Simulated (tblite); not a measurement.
Geometry relaxation of C$_{4}$H$_{12}$N$_{2}$Si$_{2}$

C$_{4}$H$_{12}$N$_{2}$Si$_{2}$, computed with GFN2-xTB geometry optimisation, gas phase (tblite 0.8.0).

It belongs to a series of runs on one base structure; here: ring closed by a new C-Si bond.

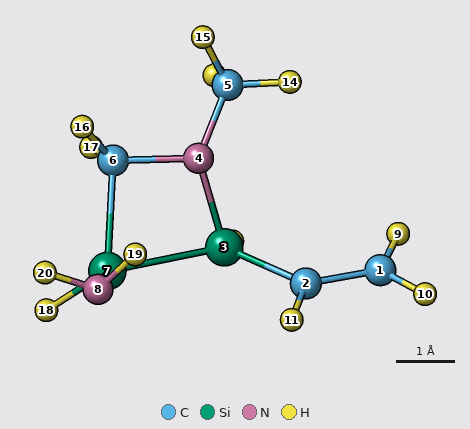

*The starting structure (ball-and-stick view, seen at a tilt; atoms are numbered from 1 in the order of the input).*

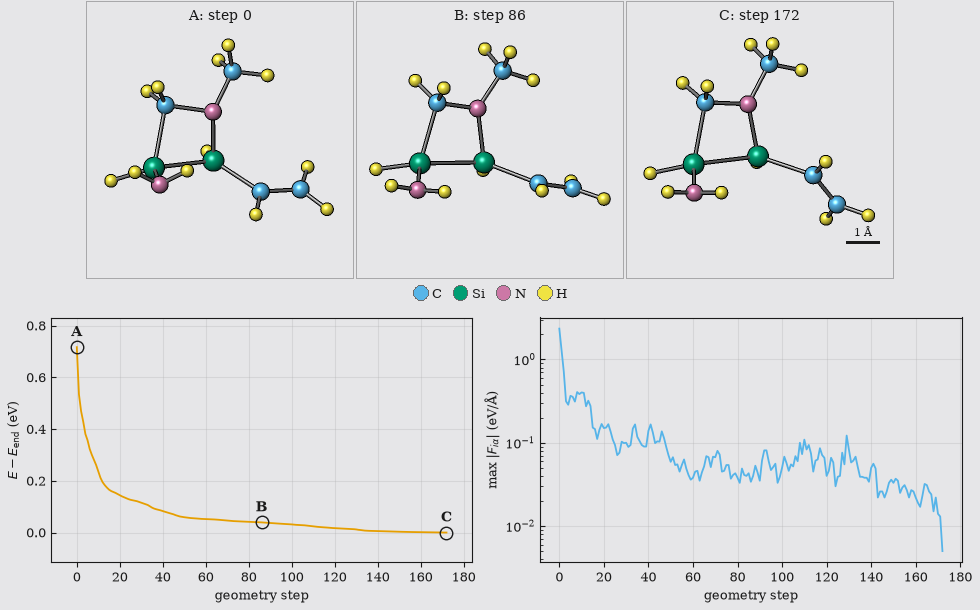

*Frames of the relaxation (ball-and-stick view, seen at a tilt) above the curves, on which the letters mark them (steps are counted from 0).*

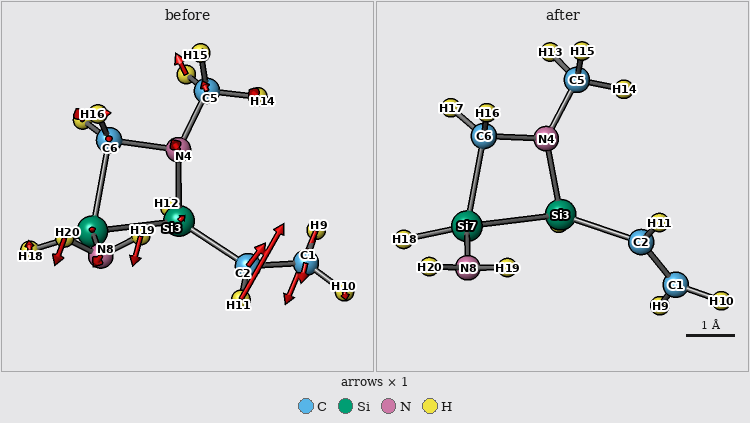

*Before (left) and after (right) the relaxation, at one scale (ball-and-stick view, seen at a tilt). The red arrows give the displacements, at true length.*

After 172 geometry steps the energy has fallen by 0.717 eV. The largest force component goes from 2.3 to 0.005 eV/Å. The largest move after the best rigid fit is that of H11, 1.88 Å. By element the largest moves are H 1.88 Å, C 0.65 Å, N 0.38 Å, Si 0.19 Å. Among the contacts that change: C2–Si3 1.796 → 1.885 Å, Si3–Si7 2.241 → 2.315 Å, N4–C6 1.497 → 1.458 Å, C6–Si7 1.965 → 1.937 Å. Among the angles that change: Si7–N8–H19 108.1° → 119.0°, Si7–N8–H20 109.3° → 119.4°, C2–Si3–H12 116.5° → 106.7°. (Atoms are counted from 1 in the order of the input.)

The input that produced these results follows, with the program's output.

The input
```
{"job": {"kind": "relax", "xc": "GFN2-xTB", "basis": "xTB"}, "charge": 0, "multiplicity": 1}
C      2.871100     0.991500     1.121600
C      2.125700     0.020100     0.563300
Si     0.794300     0.215900    -0.625400
N     -0.700200     0.500900     0.187200
C     -1.231100     1.799400     0.569300
C     -1.673400    -0.203900    -0.705100
Si    -0.384200    -1.603000    -1.196800
N     -0.440300    -2.930400    -0.115400
H      2.711000     2.040200     0.887000
H      3.639600     0.761100     1.845500
H      2.326400    -1.015100     0.855800
H      0.969400     1.279300    -1.646500
H     -1.397100     2.447600    -0.300000
H     -0.541800     2.317300     1.242000
H     -2.187700     1.702500     1.091800
H     -2.546900    -0.619800    -0.181800
H     -1.999800     0.362700    -1.581900
H     -0.532100    -2.057600    -2.602200
H     -0.492300    -2.562400     0.836900
H     -1.315700    -3.435700    -0.248300
```

The first line tells a small driver script what to run in tblite; the rest is the geometry in Å.

Run as:
```bash
OMP_NUM_THREADS=1 python <driver script> task.json out
```

The program's output
```
step      E/eV     max force
  0    -650.71264    3.124
  1    -650.89518    2.041
  2    -650.96005    0.719
  3    -651.00106    0.422
  4    -651.04851    0.388
  5    -651.07253    0.510
  6    -651.10630    0.500
  7    -651.12905    0.359
  8    -651.14850    0.409
  9    -651.16847    0.394
 10    -651.19358    0.417
 11    -651.21755    0.436
 12    -651.23471    0.342
 13    -651.24605    0.324
 14    -651.25549    0.286
 15    -651.26359    0.182
 16    -651.26904    0.159
 17    -651.27260    0.136
 18    -651.27613    0.156
 19    -651.28057    0.186
 20    -651.28539    0.162
 21    -651.28951    0.157
 22    -651.29300    0.168
 23    -651.29661    0.140
 24    -651.30016    0.143
 25    -651.30285    0.099
 26    -651.30457    0.093
 27    -651.30610    0.087
 28    -651.30823    0.130
 29    -651.31106    0.137
 30    -651.31395    0.107
 31    -651.31644    0.101
 32    -651.31910    0.105
 33    -651.32281    0.170
 34    -651.32792    0.207
 35    -651.33310    0.171
 36    -651.33686    0.127
 37    -651.33946    0.128
 38    -651.34149    0.120
 39    -651.34371    0.116
 40    -651.34625    0.147
 41    -651.34906    0.166
 42    -651.35182    0.140
 43    -651.35415    0.117
 44    -651.35650    0.131
 45    -651.35898    0.125
 46    -651.36232    0.160
 47    -651.36493    0.139
 48    -651.36743    0.096
 49    -651.36892    0.081
 50    -651.37017    0.075
 51    -651.37137    0.085
 52    -651.37261    0.067
 53    -651.37340    0.070
 54    -651.37392    0.064
 55    -651.37448    0.066
 56    -651.37526    0.074
 57    -651.37608    0.056
 58    -651.37664    0.049
 59    -651.37695    0.047
 60    -651.37724    0.046
 61    -651.37760    0.051
 62    -651.37805    0.053
 63    -651.37845    0.052
 64    -651.37884    0.059
 65    -651.37934    0.061
 66    -651.38005    0.074
 67    -651.38084    0.080
 68    -651.38153    0.058
 69    -651.38214    0.071
 70    -651.38285    0.073
 71    -651.38372    0.084
 72    -651.38459    0.079
 73    -651.38523    0.058
 74    -651.38566    0.061
 75    -651.38602    0.073
 76    -651.38640    0.063
 77    -651.38689    0.053
 78    -651.38723    0.047
 79    -651.38760    0.045
 80    -651.38798    0.039
 81    -651.38837    0.047
 82    -651.38872    0.057
 83    -651.38902    0.054
 84    -651.38931    0.041
 85    -651.38967    0.043
 86    -651.39015    0.043
 87    -651.39068    0.053
 88    -651.39110    0.063
 89    -651.39145    0.063
 90    -651.39184    0.048
 91    -651.39265    0.064
 92    -651.39329    0.084
 93    -651.39414    0.083
 94    -651.39482    0.061
 95    -651.39547    0.052
 96    -651.39600    0.075
 97    -651.39642    0.073
 98    -651.39681    0.038
 99    -651.39727    0.042
100    -651.39793    0.058
101    -651.39882    0.078
102    -651.39961    0.068
103    -651.40008    0.058
104    -651.40041    0.055
105    -651.40079    0.067
106    -651.40149    0.097
107    -651.40253    0.084
108    -651.40342    0.111
109    -651.40452    0.081
110    -651.40559    0.111
111    -651.40670    0.095
112    -651.40735    0.119
113    -651.40820    0.084
114    -651.40871    0.046
115    -651.40925    0.061
116    -651.40973    0.067
117    -651.41052    0.103
118    -651.41139    0.095
119    -651.41197    0.083
120    -651.41242    0.049
121    -651.41270    0.061
122    -651.41316    0.078
123    -651.41345    0.076
124    -651.41390    0.042
125    -651.41428    0.041
126    -651.41469    0.049
127    -651.41518    0.108
128    -651.41572    0.061
129    -651.41649    0.157
130    -651.41736    0.111
131    -651.41881    0.072
132    -651.41966    0.075
133    -651.42096    0.072
134    -651.42192    0.058
135    -651.42249    0.055
136    -651.42283    0.048
137    -651.42311    0.043
138    -651.42340    0.041
139    -651.42371    0.044
140    -651.42406    0.057
141    -651.42441    0.066
142    -651.42467    0.061
143    -651.42484    0.025
144    -651.42496    0.037
145    -651.42507    0.036
146    -651.42522    0.030
147    -651.42540    0.031
148    -651.42562    0.037
149    -651.42590    0.036
150    -651.42621    0.039
151    -651.42651    0.039
152    -651.42677    0.039
153    -651.42696    0.029
154    -651.42715    0.039
155    -651.42733    0.039
156    -651.42746    0.031
157    -651.42760    0.028
158    -651.42779    0.031
159    -651.42800    0.028
160    -651.42816    0.025
161    -651.42830    0.021
162    -651.42842    0.024
163    -651.42857    0.029
164    -651.42876    0.037
165    -651.42894    0.033
166    -651.42911    0.032
167    -651.42925    0.030
168    -651.42935    0.015
169    -651.42941    0.026
170    -651.42945    0.016
171    -651.42947    0.015
172    -651.42949    0.008
```

Trajectory as extended XYZ (Å, eV, eV/Å), 5 of the 173 frames kept, from step=0 to step=172
```
20
Properties=species:S:1:pos:R:3:forces:R:3 step=0 energy=-650.71264
C     2.8711    0.9915    1.1216   -0.7180  -0.8060  -0.4630
C     2.1257    0.0201    0.5633    2.3460   0.5090   1.9990
Si    0.7943    0.2159   -0.6254   -0.4410   0.9410  -1.2740
N    -0.7002    0.5009    0.1872   -2.1760   0.7030  -0.5970
C    -1.2311    1.7994    0.5693    0.3160   0.0530   0.3080
C    -1.6734   -0.2039   -0.7051    0.7290  -1.3760   0.1620
Si   -0.3842   -1.6030   -1.1968   -0.5160   0.3990  -1.5220
N    -0.4403   -2.9304   -0.1154   -0.7030  -0.2550   0.6900
H     2.7110    2.0402    0.8870    0.0900  -0.3410   0.0240
H     3.6396    0.7611    1.8455   -0.0030   0.1380  -0.0440
H     2.3264   -1.0151    0.8558    0.1030   0.3600   0.0240
H     0.9694    1.2793   -1.6465    0.2790  -0.1310   0.0400
H    -1.3971    2.4476   -0.3000    0.0140  -0.0480  -0.0440
H    -0.5418    2.3173    1.2420    0.0560  -0.1390  -0.0640
H    -2.1877    1.7025    1.0918    0.0680  -0.2010  -0.0430
H    -2.5469   -0.6198   -0.1818    0.1050   0.6130   0.1140
H    -1.9998    0.3627   -1.5819   -0.0230   0.2440   0.3590
H    -0.5321   -2.0576   -2.6022   -0.0610  -0.0500   0.3660
H    -0.4923   -2.5624    0.8369    0.2300  -0.3450  -0.1290
H    -1.3157   -3.4357   -0.2483    0.3050  -0.2670   0.0910
20
Properties=species:S:1:pos:R:3:forces:R:3 step=43 energy=-651.35415
C     2.8047    1.0496    1.1817    0.0640   0.0130   0.0050
C     2.0540    0.0359    0.7836   -0.0450   0.0580   0.0580
Si    0.8182    0.1472   -0.6483    0.0650   0.0650   0.0000
N    -0.7331    0.7024   -0.1152    0.0180  -0.0320   0.0170
C    -1.1844    1.9145    0.4984    0.0110   0.0240   0.0400
C    -1.7621   -0.1750   -0.6607   -0.0040   0.0160  -0.0070
Si   -0.5761   -1.5777   -1.2767    0.0190   0.0550  -0.0510
N    -0.4202   -3.0162   -0.3387    0.0480  -0.0260  -0.0140
H     2.7902    2.0062    0.6800   -0.0200  -0.0630   0.0180
H     3.4811    0.9740    2.0221    0.0140   0.0390  -0.0210
H     2.1374   -0.8927    1.3403   -0.0730   0.0380  -0.0830
H     1.4564    0.9853   -1.6984   -0.0390  -0.0190   0.0990
H    -1.5984    2.6233   -0.2346    0.0510  -0.0320   0.0270
H    -0.3570    2.3874    1.0233    0.0500   0.0540  -0.0450
H    -1.9719    1.6967    1.2313    0.0220  -0.0060  -0.0330
H    -2.4887   -0.4227    0.1216   -0.0100  -0.0690  -0.0220
H    -2.3136    0.3416   -1.4564   -0.0610  -0.0620  -0.0150
H    -0.9374   -2.0416   -2.6194   -0.0200  -0.0150   0.0290
H    -0.1528   -2.9384    0.6294   -0.0360  -0.0200  -0.0070
H    -1.0515   -3.7891   -0.4663   -0.0540  -0.0180   0.0060
20
Properties=species:S:1:pos:R:3:forces:R:3 step=86 energy=-651.39015
C     2.8772    1.0579    1.1703   -0.0060  -0.0130  -0.0020
C     1.9685    0.1295    0.9211   -0.0140   0.0290  -0.0260
Si    0.8310    0.1604   -0.5912    0.0130  -0.0040  -0.0050
N    -0.7395    0.7231   -0.1460    0.0230   0.0100   0.0130
C    -1.1784    1.9560    0.4341   -0.0120  -0.0190  -0.0020
C    -1.7523   -0.2391   -0.5571    0.0250  -0.0190  -0.0160
Si   -0.5415   -1.5721   -1.2737   -0.0020   0.0110  -0.0040
N    -0.4505   -3.1114   -0.4942    0.0240  -0.0070  -0.0110
H     3.0452    1.8777    0.4900    0.0160  -0.0090  -0.0250
H     3.4973    1.0549    2.0539    0.0220  -0.0100   0.0330
H     1.8368   -0.6669    1.6439    0.0110  -0.0080   0.0180
H     1.5082    1.0090   -1.5981   -0.0220  -0.0010   0.0110
H    -1.7423    2.5582   -0.2908   -0.0020   0.0190   0.0200
H    -0.3158    2.5298    0.7707   -0.0150  -0.0250  -0.0310
H    -1.8292    1.7672    1.2964   -0.0130   0.0180   0.0070
H    -2.3474   -0.5566    0.3086   -0.0340   0.0060  -0.0120
H    -2.4488    0.2090   -1.2751   -0.0070   0.0020  -0.0080
H    -0.8823   -1.9177   -2.6589   -0.0130   0.0120   0.0240
H    -0.1836   -3.1537    0.4760   -0.0100  -0.0030   0.0140
H    -1.1580   -3.8044   -0.6829    0.0150   0.0120   0.0020
20
Properties=species:S:1:pos:R:3:forces:R:3 step=129 energy=-651.41649
C     3.1390    0.7790    1.0079    0.1000   0.0500   0.0120
C     1.9182    0.2754    1.0317   -0.1220  -0.0980  -0.0160
Si    0.7626    0.2912   -0.4599    0.0230   0.0600   0.0030
N    -0.8546    0.7412   -0.0487    0.0310  -0.0420  -0.0140
C    -1.3991    1.9559    0.4814    0.0090  -0.0350  -0.0170
C    -1.7828   -0.2301   -0.6145   -0.0030  -0.0200  -0.0100
Si   -0.4633   -1.5050   -1.2432   -0.0080   0.0390   0.0330
N    -0.3261   -3.0255   -0.4343    0.0020   0.0150  -0.0620
H     3.5235    1.2738    0.1293    0.0090  -0.0150   0.0250
H     3.8110    0.7328    1.8524    0.0120   0.0130  -0.0030
H     1.5814   -0.2190    1.9360   -0.0100   0.0360   0.0010
H     1.4064    1.1881   -1.4442    0.0040   0.0200  -0.0290
H    -1.9837    2.4937   -0.2756   -0.0060   0.0190  -0.0170
H    -0.5890    2.5997    0.8153    0.0310   0.0120   0.0080
H    -2.0587    1.7569    1.3347   -0.0160  -0.0390  -0.0040
H    -2.4747   -0.5905    0.1561   -0.0270   0.0100  -0.0010
H    -2.3942    0.2299   -1.4020   -0.0010  -0.0200   0.0240
H    -0.6840   -1.8848   -2.6423   -0.0210   0.0170   0.0050
H    -0.2632   -3.0442    0.5689    0.0310   0.0170   0.0860
H    -0.8737   -3.8077   -0.7521   -0.0380  -0.0380  -0.0250
20
Properties=species:S:1:pos:R:3:forces:R:3 step=172 energy=-651.42949
C     3.1648    0.6347    0.9850   -0.0010   0.0020  -0.0020
C     1.8670    0.3821    1.0287    0.0050   0.0040   0.0040
Si    0.7459    0.3547   -0.4870    0.0020   0.0010  -0.0030
N    -0.8760    0.7428   -0.0349    0.0010  -0.0030   0.0010
C    -1.4416    1.9436    0.5022    0.0010  -0.0040  -0.0020
C    -1.7888   -0.2398   -0.6058    0.0000   0.0040   0.0030
Si   -0.4452   -1.4756   -1.2540   -0.0020  -0.0010  -0.0020
N    -0.2328   -2.9980   -0.4654    0.0020   0.0020   0.0000
H     3.6583    0.8755    0.0567    0.0010  -0.0050   0.0030
H     3.7979    0.6208    1.8602   -0.0020   0.0020  -0.0020
H     1.4209    0.1444    1.9878    0.0020  -0.0010   0.0010
H     1.3616    1.2537   -1.4889    0.0010   0.0010   0.0030
H    -1.9485    2.5371   -0.2714   -0.0010  -0.0030   0.0030
H    -0.6508    2.5503    0.9402   -0.0040  -0.0010  -0.0050
H    -2.1768    1.7088    1.2810   -0.0010  -0.0010  -0.0050
H    -2.4758   -0.6109    0.1646    0.0030  -0.0030  -0.0010
H    -2.4104    0.2095   -1.3910    0.0020   0.0030   0.0040
H    -0.7114   -1.8524   -2.6466   -0.0050   0.0010  -0.0030
H    -0.0047   -3.0129    0.5157   -0.0020   0.0040   0.0030
H    -0.8588   -3.7581   -0.6802   -0.0010  -0.0030  -0.0010
```

Key numbers

```tsv
quantity	value
outcome	converged
total energy	−651.4295 eV
hardware	1 CPU thread, shared host
wall time	2.8 s
peak memory	0.18 GiB
```

Hardware used: one thread of Arm Neoverse N1. The machine was shared with other jobs.
